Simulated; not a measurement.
# Band gap of CsPbCl3 (Pm-3m) from density functionals to GW

What gap does each level of theory give for CsPbCl3 (Pm-3m), and in what time?

Calculated with an electronic-structure code; density functionals, hybrids and G0W0, plane waves, PAW.

## Step 1: Starting point

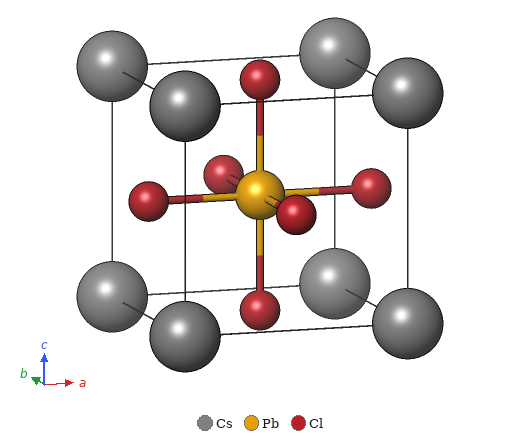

Start, viewed slightly off an axis; caesium grey, lead orange, chlorine red. Some periodic images of atoms are drawn too.

The cell and positions come from the Crystallography Open Database and are kept as given unless a step says otherwise. Spin-orbit coupling is left out unless a step names it. The default PAW set here is soft_2. Its files were made with PBE.

## Step 2: LDA on the 4×4×4 mesh

This step: DFT, LDA, plane waves, PAW.

File input.yaml:

```yaml
crystal:
  lattice:
    - [5.605, 0.0, 0.0]
    - [0.0, 5.605, 0.0]
    - [0.0, 0.0, 5.605]
  atoms:
    - { symbol: Cs, position: [0.0, 0.0, 0.0] }
    - { symbol: Pb, position: [0.5, 0.5, 0.5] }
    - { symbol: Cl, position: [0.5, 0.5, 0.0] }
    - { symbol: Cl, position: [0.0, 0.5, 0.5] }
    - { symbol: Cl, position: [0.5, 0.0, 0.5] }
kpoints:
  mp_grid: { grid: [4, 4, 4] }
  band_path:
    path: [[0.0, 0.0, 0.0], [0.0, 0.5, 0.0], [0.5, 0.5, 0.0], [0.5, 0.5, 0.5]]
    npoints: 1
hamiltonian:
  xc: lda
scf:
  occupations: { method: fixed }
  n_extra_bands: 5
output:
  forces: true
  stress: true
  eigenvalues: true
```

Command:

```sh
> dft run input.yaml --threads 3 --pin off --max-ram 64512MiB --backend cuda --events-out ev --progress --plain --runs-dir out --devices 1 --max-vram 24GiB  # rebuilt from the run's record
```

Numbers of over 12 decimals in the logs are rounded to 6 here.

Output:

```text
scf.n_extra_bands = 5 over 22 filled bands (N_el = 44.0): the run solves 27 bands
GPUs: using 1 of 1 available (devices: 1).
Engine: dft, x86_64-unknown-linux-gnu
Pseudopotentials: kind: paw
Pseudopotential: Cs, paw, valence charge 9, recommended cutoff 420 eV (normal), Cs.paw
Pseudopotential: Pb, paw, valence charge 14, recommended cutoff 420 eV (normal), Pb.paw
Pseudopotential: Cl, paw, valence charge 7, recommended cutoff 420 eV (normal), Cl.paw
Functional definition: SPW92
  exchange = slater_x
  correlation = pw_c
device memory: the entry about to start is reckoned to put 1.4 GiB on a device that reports 62.2 GiB free (of which the cap on the GPU budget leaves the run 24.0 GiB)
GPU FFT provider: cuFFT
GPU libraries: cuBLAS 13.8.1, cuFFT 12.4.0, cuSOLVER 12.3.2
Crystal: 5 atoms, lattice volume = 176.087 Å³
Basis set: ecut = 420 eV, 3407 PW (Γ)
Bands: 27, of which v1, the nominal top of the filled ones, is band 22 counted from 1 (21 counted from 0)
Symmetry: 48 space group operations
Space group: Pm-3m (ITA 221), of the structure as read, at distance tolerance 5.6e-5 Å
k-points: 10 of 64
Non-local potential: Cs, projectors of the file, l = 0: 3, l = 1: 2, l = 2: 2, l = 3: 2
Non-local potential: Pb, projectors of the file, l = 0: 2, l = 1: 2, l = 2: 2, l = 3: 2
Non-local potential: Cl, projectors of the file, l = 0: 2, l = 1: 2, l = 2: 2
PAW form: soft (Blöchl's): semilocal exchange-correlation on the pseudo side does not see the compensation charge
PAW frozen core: Cs, regenerated for the run's functional, and the local potential with it (the file was generated under x = pbe(κ = 0.804, μ = 0.219515), c = pbe(β = 0.066725))
PAW frozen core: Pb, regenerated for the run's functional, and the local potential with it (the file was generated under x = pbe(κ = 0.804, μ = 0.219515), c = pbe(β = 0.066725))
PAW frozen core: Cl, regenerated for the run's functional, and the local potential with it (the file was generated under x = pbe(κ = 0.804, μ = 0.219515), c = pbe(β = 0.066725))
PAW one-centre angular grid: Cs, 194 points (default); XC on 64 Gauss nodes
PAW one-centre angular grid: Pb, 590 points (default); XC on 64 Gauss nodes
PAW one-centre angular grid: Cl, 110 points (default); XC on 64 Gauss nodes
Initial density: superposition of atomic densities (neutral atoms: chi_scale 0, normalization atom), corrected by the library's trained network
Initial wavefunctions: pseudopotential atomic-orbital guess
GPU buffer pool allocated for 64000 grid points (all kernels)
GPU transforms: local potential and band sums: pruned to the plane-wave sphere, on 40×40×40
Functional: x = slater, c = lda
SCF iter   1: F=—  HF=-20246.733946 eV  |F-HF|=—  |Δ(HF+E_count)|=         —  Δρ=5.28e-3  dr2=5.68e-2  ethr=1.77e-3  ⟨swp⟩=4.7  Hψ=1175  notcnv=0  defer=23
preconditioner: auto → Resta (q_TF=auto, 2.165 Å⁻¹)  ε∞=3.0  [insulator: Δε(μ)=1.649 eV  Ē_g=12.934 eV  n_scr=26 (ndim 8)  ℏωp=18.1 eV  f_vac=0.062  ε∞_Penn≈3.0]
SCF iter   2: F=—  HF=-20246.717803 eV  |F-HF|=—  |Δ(HF+E_count)|=   1.61e-2  Δρ=2.46e-3  dr2=8.29e-3  ethr=1.29e-4  ⟨swp⟩=2.9  Hψ=538  notcnv=0  defer=27
SCF iter   3: F=—  HF=-20246.715428 eV  |F-HF|=—  |Δ(HF+E_count)|=   2.38e-3  Δρ=5.94e-4  dr2=6.39e-4  ethr=1.88e-5  ⟨swp⟩=2.7  Hψ=453  notcnv=0  defer=28
SCF iter   4: F=—  HF=-20246.715331 eV  |F-HF|=—  |Δ(HF+E_count)|=   9.68e-5  Δρ=9.85e-5  dr2=2.39e-5  ethr=1.45e-6  ⟨swp⟩=2.5  Hψ=381  notcnv=0  defer=27
SCF iter   5: F=—  HF=-20246.715288 eV  |F-HF|=—  |Δ(HF+E_count)|=   4.33e-5  Δρ=2.78e-5  dr2=2.14e-6  ethr=5.43e-8  ⟨swp⟩=2.8  Hψ=477  notcnv=0  defer=20
SCF iter   6: F=-20246.715288 eV  HF=-20246.715288 eV  |F-HF|=2.45e-9  |Δ(HF+E_count)|=   6.33e-7  Δρ=4.46e-6  dr2=6.35e-8  ethr=2.27e-10  ⟨swp⟩=11.8  Hψ=1900  notcnv=0
SCF 1 converged in 6 iterations: F = -20246.715288 eV  dr2 = 6.35e-8
[...]
concurrent solve slots: 2 of 3 are kept, ahead of what memory takes: no pass of the eigensolver takes more rounds on 2
device memory: the entry about to start is reckoned to put 1.2 GiB on a device that reports 62.2 GiB free (of which the cap on the GPU budget leaves the run 24.0 GiB)
NSCF: frozen V_eff on 4 k-points
SCF converged after 6 iterations
Free energy (F): -20246.715288 eV
Harris-Foulkes:  -20246.715288 eV  (|F-HF|=2.45e-9)
Internal energy: -20246.715288 eV  (E = F + TS)
E sigma→0 (E₀):  -20246.715288 eV
Fermi energy:    3.772330 eV
--- Per-component energies (eV) ---
  E_band       = -245.934366
  E_kinetic    = 911.677857
  E_local      = -2675.599906  (includes V_loc(G=0)·N_el)
  E_nonlocal   = 477.462495
  E_hartree    = 1006.707030
  E_xc         = -709.792399
  E_vxc        = -624.386005  (∫ρ·V_xc dr)
  E_paw        = -16877.735724  (= ΣΔE_a)
  E_vpaw       = -348.510027  (= ΣTr[D̂ρ^β])
  E_aug_tail   = 0.000342  (compensation charges beyond the density's cutoff)
  E_ewald      = -2380.199303
  E_core_change = 0.764318  (= ΣΔE_core)
  E_smearing   = -0.000000  (= −TS)
  E_closure    = -0.000000  (closes the sum)
  Σ components = -20246.715288   (vs F -20246.715288, Δ=0.00e0)
--- Forces (eV/Å), atoms counted from 1 ---
  atom   1  Cs    -0.00000000     0.00000000    -0.00000000
  atom   2  Pb     0.00000000     0.00000000     0.00000000
  atom   3  Cl     0.00000000    -0.00000000     0.00000000
  atom   4  Cl     0.00000000     0.00000000     0.00000000
  atom   5  Cl     0.00000000     0.00000000     0.00000000
  max |Σ_I F_I| component: 4.77e-24 eV/Å
--- Stress (GPa, compression-positive) ---
       -1.112350       0.000000      -0.000000
        0.000000      -1.112350       0.000000
        0.000000       0.000000      -1.112350
  P = ⅓ Tr σ = -1.1123 GPa (-11.123 kbar)
--- Band table (eV; the first three rows and the last of 10) ---
  k-point 0: bands = [... 18 lower, 1.1918, 1.3041, 1.3041, 1.3041, 6.7638, 7.8237, 7.8237, 8.7837, ... 1 higher]
  k-point 1: bands = [... 18 lower, 1.1388, 1.2459, 1.2459, 1.3802, 7.3055, 8.1825, 8.2472, 8.4367, ... 1 higher]
  k-point 2: bands = [... 18 lower, 1.0874, 1.1861, 1.1861, 2.1080, 6.6391, 8.1835, 8.7795, 8.9499, ... 1 higher]
  k-point 9: bands = [... 18 lower, 1.6376, 1.6376, 1.6376, 3.7723, 5.5048, 5.5048, 5.5048, 8.5605, ... 1 higher]
```

Elapsed: 4.3 s, on 1 × NVIDIA H100 80GB HBM3 (shared by 3 runs) with 3 threads of AMD EPYC 7R13 (Zen 3), shared host; peak memory 1 GiB; 2.7 s of CPU time.

Numbers from this step:

```
pressure             : -1.112 GPa
gap                  : 1.732 eV
valence top at       : R
conduction bottom at : R
least direct gap     : 1.732 eV
```

Over mesh and listed points the gap is 1.732 eV, direct, at k = (0.500, 0.500, 0.500).

## Step 3: PBE on the 4×4×4 mesh

Levels along a band path and on the mesh show where this functional puts the band edges.

This step: DFT, PBE, plane waves, PAW.

input.yaml, as its differences from that of step 2:

```diff
@@ -14,8 +14,10 @@
   band_path:
-    path: [[0.0, 0.0, 0.0], [0.0, 0.5, 0.0], [0.5, 0.5, 0.0], [0.5, 0.5, 0.5]]
-    npoints: 1
+    path:
+      - [[0.0, 0.0, 0.0], [0.0, 0.5, 0.0], [0.5, 0.5, 0.0], [0.0, 0.0, 0.0], [0.5, 0.5, 0.5], [0.0, 0.5, 0.0]]
+      - [[0.5, 0.5, 0.5], [0.5, 0.5, 0.0]]
+    npoints: 10
 hamiltonian:
-  xc: lda
+  xc: pbe
 scf:
-  occupations: { method: fixed }
+  occupations: { method: fermi_dirac, width: 0.02 }
   n_extra_bands: 5
@@ -25 +27,5 @@
   eigenvalues: true
+  write_density: true
+  write_potential: true
+  elf: true
+  volumetric_format: npy
```

Output:

```text
[...]
GPUs: using 1 of 1 available (devices: 1).
[...]
GPU FFT provider: cuFFT
GPU libraries: cuBLAS 13.8.1, cuFFT 12.4.0, cuSOLVER 12.3.2
Crystal: 5 atoms, lattice volume = 176.087 Å³
Basis set: ecut = 420 eV, 3407 PW (Γ), exchange–correlation on 80×80×80 points (8 copies of the dense FFT grid, shifted against one another)
Bands: 27, of which v1, the nominal top of the filled ones, is band 22 counted from 1 (21 counted from 0)
Symmetry: 48 space group operations
[...]
k-points: 10 of 64
[...]
GPU buffer pool allocated for 64000 grid points (all kernels)
[...]
SCF iter   1: F=—  HF=-20823.255557 eV  |F-HF|=—  |Δ(HF+E_count)|=         —  Δρ=5.11e-4  dr2=5.92e-4  ethr=1.77e-3  ⟨swp⟩=8.0  Hψ=1400  notcnv=0
[...]
SCF iter   6: F=-20823.254568 eV  HF=-20823.254568 eV  |F-HF|=1.15e-9  |Δ(HF+E_count)|=   7.12e-8  Δρ=5.97e-7  dr2=1.12e-9  ethr=1.05e-10  ⟨swp⟩=11.2  Hψ=2028  notcnv=0
SCF 1 converged in 6 iterations: F = -20823.254568 eV  dr2 = 1.12e-9
[...]
NSCF: frozen V_eff on 62 k-points, pencils in batches of 32, up to order 120
SCF converged after 6 iterations
Free energy (F): -20823.254568 eV
[...]
Internal energy: -20823.254568 eV  (E = F + TS)
E sigma→0 (E₀):  -20823.254568 eV
Fermi energy:    5.074313 eV
[...]
--- Stress (GPa, compression-positive) ---
        1.856810      -0.000000      -0.000000
        0.000000       1.856810      -0.000000
        0.000000       0.000000       1.856810
  P = ⅓ Tr σ = 1.8568 GPa (18.568 kbar)
--- Band table (eV; the first three rows and the last of 10) ---
  k-point 0: bands = [... 18 lower, 1.4707, 1.5782, 1.5782, 1.5782, 7.4573, 8.3925, 8.3925, 9.3016, ... 1 higher]
  k-point 1: bands = [... 18 lower, 1.4216, 1.5233, 1.5233, 1.6771, 7.9621, 8.7425, 8.7969, 8.9438, ... 1 higher]
  k-point 2: bands = [... 18 lower, 1.3729, 1.4678, 1.4678, 2.4264, 7.1388, 8.7951, 9.3023, 9.4428, ... 1 higher]
  k-point 9: bands = [... 18 lower, 1.8981, 1.8981, 1.8981, 4.1221, 6.0485, 6.0485, 6.0485, 9.2141, ... 1 higher]
```

Wall time 2.9 s (1 × NVIDIA H100 80GB HBM3 (shared by 3 runs) with 3 threads); peak memory 1 GiB.

This step gave:

| Quantity | Value |
| --- | --- |
| pressure | 1.857 GPa |
| filled bands | 22 |
| gap | 1.926 eV |
| valence top at | R |
| conduction bottom at | R |
| least direct gap | 1.926 eV |

Over mesh and path the gap is 1.926 eV, direct, at k = (0.500, 0.500, 0.500). PBE against LDA: 1.926 − 1.732 = +0.194 eV, with the same mesh, files and cutoff, and both edges at the same k points.

## Step 4: PBE+SOC on the 4×4×4 mesh

This run has two-component orbitals with spin-orbit coupling.

This step: DFT, PBE with spin-orbit coupling, plane waves, PAW.

input.yaml, the sections that differ from step 3:

```yaml
kpoints:
  mp_grid: { grid: [4, 4, 4] }
  band_path:
    path: [[0.0, 0.0, 0.0], [0.0, 0.5, 0.0], [0.5, 0.5, 0.0], [0.5, 0.5, 0.5]]
    npoints: 1
scf:
  occupations: { method: fixed }
  n_extra_bands: 10
magnetization:
  noncollinear: true
  spin_orbit: true
output:
  forces: true
  stress: true
  eigenvalues: true
# crystal, hamiltonian: as in step 3
```

Output:

```text
[...]
GPUs: using 1 of 1 available (devices: 1).
[...]
non-collinear run that drives no moment, with spin-orbit: no starting moment large enough to seed its density (crystal.atoms[].spin), no starting occupations that ask for one, no magnetisation constraint and no magnetic field, so the semilocal B_xc is pinned to zero
[...]
k-point 0: bands = [... 40 lower, 1.6106, 1.6106, 1.6106, 1.6106, 7.4495, 7.4495, 8.3814, 8.3814, ... 6 higher]
  k-point 1: bands = [... 40 lower, 1.5502, 1.5502, 1.6841, 1.6841, 7.8695, 7.8695, 8.2079, 8.2079, ... 6 higher]
  k-point 2: bands = [... 40 lower, 1.4802, 1.4802, 2.4369, 2.4369, 6.7531, 6.7531, 8.7067, 8.7067, ... 6 higher]
  k-point 9: bands = [... 40 lower, 1.8999, 1.8999, 4.1449, 4.1449, 4.8403, 4.8403, 6.4861, 6.4861, ... 6 higher]
[key lines of the parts left out:]
SCF converged after 8 iterations
Magnetization: |M| = 0.0000 μB,  M = (+0.0000, +0.0000, +0.0000) μB
Free energy (F): -20865.946244 eV
Fermi energy:    4.144855 eV
P = ⅓ Tr σ = 1.7533 GPa (17.533 kbar)
```

It took 3.8 s on 1 × NVIDIA H100 80GB HBM3 (shared by 3 runs) with 3 threads; peak memory 1.1 GiB.

This step gave:

| Quantity | Value |
| --- | --- |
| pressure | 1.753 GPa |
| gap | 0.6955 eV |
| valence top at | R |
| conduction bottom at | R |
| least direct gap | 0.6955 eV |

Over mesh and listed points the gap is 0.695 eV, direct, at k = (0.500, 0.500, 0.500). PBE+SOC against PBE: 0.695 − 1.926 = −1.231 eV, with the same mesh, set of files (read in its fully relativistic form for the spin-orbit run) and cutoff, and both edges at the same k points. The spin-orbit run sees mesh and listed points alone, so its gap is an upper bound: the coupling can move an edge off these points, and the change over the zone, its sign included where it is small, is not known.

## Step 5: r2SCAN on the 4×4×4 mesh

r2SCAN is a meta-GGA: it depends on the kinetic-energy density as well as on the density and its gradient.

This step: DFT, r2SCAN, plane waves, PAW.

input.yaml, as its differences from that of step 4:

```diff
@@ -17,9 +17,6 @@
 hamiltonian:
-  xc: pbe
+  xc: r2scan
 scf:
   occupations: { method: fixed }
-  n_extra_bands: 10
-magnetization:
-  noncollinear: true
-  spin_orbit: true
+  n_extra_bands: 5
 output:
```

Output:

```text
[...]
GPUs: using 1 of 1 available (devices: 1).
[...]
GPU FFT provider: cuFFT
GPU libraries: cuBLAS 13.8.1, cuFFT 12.4.0, cuSOLVER 12.3.2
Crystal: 5 atoms, lattice volume = 176.087 Å³
Basis set: ecut = 500 eV, 4457 PW (Γ), exchange–correlation on 180×180×180 points (64 copies of the dense FFT grid, shifted against one another)
[...]
k-point 0: bands = [... 18 lower, 1.0569, 1.1693, 1.1693, 1.1693, 7.7084, 8.5144, 8.5144, 9.5095, ... 1 higher]
  k-point 1: bands = [... 18 lower, 1.0086, 1.1138, 1.1138, 1.3045, 8.2169, 8.9266, 8.9320, 9.1209, ... 1 higher]
  k-point 2: bands = [... 18 lower, 0.9603, 1.0575, 1.0575, 2.1210, 7.3283, 9.0301, 9.4541, 9.6607, ... 1 higher]
  k-point 9: bands = [... 18 lower, 1.4963, 1.4963, 1.4963, 3.9195, 6.2083, 6.2083, 6.2083, 9.5614, ... 1 higher]
[key lines of the parts left out:]
SCF converged after 6 iterations
Free energy (F): -20866.130419 eV
Fermi energy:    3.919524 eV
P = ⅓ Tr σ = 1.0634 GPa (10.634 kbar)
```

Run time: 4.9 s. Hardware: 1 × NVIDIA H100 80GB HBM3 (shared by 3 runs) with 3 threads; peak memory 1.2 GiB.

Numbers from this step:

| Item | Value |
| --- | --- |
| pressure | 1.063 GPa |
| gap | 2.289 eV |
| valence top at | R |
| conduction bottom at | R |
| least direct gap | 2.289 eV |

Over mesh and listed points the gap is 2.289 eV, direct, at k = (0.500, 0.500, 0.500). r2SCAN against PBE: 2.289 − 1.926 = +0.363 eV. The runs also differ in plane-wave cutoff (420 eV and 500 eV), so how much of this comes from the functional alone is not known.

## Step 6: HSE06 on the 4×4×4 mesh

HSE06 mixes in a quarter of exact exchange at short range.

This step: DFT, HSE06, plane waves, PAW.

input.yaml, as its differences from that of step 5:

```diff
@@ -17,3 +17,3 @@
 hamiltonian:
-  xc: r2scan
+  xc: hse06
 scf:
```

Output:

```text
[...]
P = ⅓ Tr σ = 1.4156 GPa (14.156 kbar)
--- Band table (eV; the first three rows and the last of 10) ---
  k-point 0: bands = [... 18 lower, 0.4673, 0.6038, 0.6038, 0.6038, 7.7665, 8.7123, 8.7123, 9.6819, ... 1 higher]
  k-point 1: bands = [... 18 lower, 0.4171, 0.5425, 0.5425, 0.8043, 8.2901, 9.1067, 9.1372, 9.3549, ... 1 higher]
  k-point 2: bands = [... 18 lower, 0.3666, 0.4803, 0.4803, 1.7452, 7.4625, 9.1536, 9.6724, 9.9242, ... 1 higher]
  k-point 9: bands = [... 18 lower, 0.9303, 0.9303, 0.9303, 3.7149, 6.3139, 6.3139, 6.3139, 9.5846, ... 1 higher]
[key lines of the parts left out:]
Free energy (F): -20833.958088 eV
Fermi energy:    3.714883 eV
```

It took 23 s on 1 × NVIDIA H100 80GB HBM3 (shared by 3 runs) with 3 threads; peak memory 3.2 GiB; 48 s of CPU time.

This step gave:

```
gap                     : 2.599 eV
valence top at          : R
conduction bottom at    : R
least direct gap        : 2.599 eV
exact-exchange fraction : 0.25
```

Over mesh and listed points the gap is 2.599 eV, direct, at k = (0.500, 0.500, 0.500). HSE06 against PBE: 2.599 − 1.926 = +0.673 eV, with the same mesh, files and cutoff, and both edges at the same k points. The program's warnings for this run: stress exchange threshold loose; stress scf threshold loose.

## Step 7: PBE0 on the 4×4×4 mesh

PBE0 mixes in a quarter of exact exchange at all distances.

This step: DFT, PBE0, plane waves, PAW.

input.yaml, as its differences from that of step 6:

```diff
@@ -17,3 +17,3 @@
 hamiltonian:
-  xc: hse06
+  xc: pbe0
 scf:
```

Output:

```text
[...]
GPUs: using 1 of 1 available (devices: 1).
[...]
GPU FFT provider: cuFFT
GPU libraries: cuBLAS 13.8.1, cuFFT 12.4.0, cuSOLVER 12.3.2
Crystal: 5 atoms, lattice volume = 176.087 Å³
Basis set: ecut = 420 eV, 3407 PW (Γ), exchange–correlation on 80×80×80 points (8 copies of the dense FFT grid, shifted against one another)
[...]
P = ⅓ Tr σ = 1.4077 GPa (14.077 kbar)
--- Band table (eV; the first three rows and the last of 10) ---
  k-point 0: bands = [... 18 lower, 0.0648, 0.2040, 0.2040, 0.2040, 8.1110, 9.0695, 9.0695, 10.0417, ... 1 higher]
  k-point 1: bands = [... 18 lower, 0.0135, 0.1412, 0.1412, 0.4145, 8.6407, 9.4650, 9.4988, 9.7194, ... 1 higher]
  k-point 2: bands = [... 18 lower, -0.0378, 0.0773, 0.0773, 1.3781, 7.8033, 9.5146, 10.0398, 10.2985, ... 1 higher]
  k-point 9: bands = [... 18 lower, 0.5359, 0.5359, 0.5359, 3.3905, 6.6374, 6.6374, 6.6374, 9.9415, ... 1 higher]
[key lines of the parts left out:]
Free energy (F): -20830.562801 eV
Fermi energy:    3.390525 eV
```

Run time: 23 s. Hardware: 1 × NVIDIA H100 80GB HBM3 (shared by 3 runs) with 3 threads; peak memory 3.2 GiB.

Numbers from this step:

| Item | Value |
| --- | --- |
| gap | 3.247 eV |
| valence top at | R |
| conduction bottom at | R |
| least direct gap | 3.247 eV |
| exact-exchange fraction | 0.25 |

Over mesh and listed points the gap is 3.247 eV, direct, at k = (0.500, 0.500, 0.500). PBE0 against HSE06: 3.247 − 2.599 = +0.648 eV, with the same mesh, files and cutoff, and both edges at the same k points. The program's warnings for this run: stress exchange threshold loose; stress scf threshold loose.

[end of part 1 of 2]

[Paths, hosts, dates, memory and timing lines, banners, echoed tables and standing remarks are left out of the program output.]

[Logs are printed without paths, hosts, clocks, repeated set-up lines and the standing remarks that a program may print on its own settings, such as how far it seeks lower states.]

[Runs of the session that timed out or met a known fault of the program may be left out.]

[Cells called generated may have been cut or substituted from an entry of the Crystallography Open Database or the Materials Project.]

[Hosts, paths, dates, database ids (printed as entryN), source tags and the programs' standing remarks are cut or masked in the printed files.]

[Where an RPA ε∞ is given, it is that of the G0W0 mesh and is not shown converged in it. Names of k-points follow the symmetry that the program found, which can be lower than the space group named. Band edges on a path are those of the sampled points; other points can move an edge, and change direct to indirect where valleys lie close.]

[Hybrid gaps are those of their k-mesh and are not shown converged in it.]
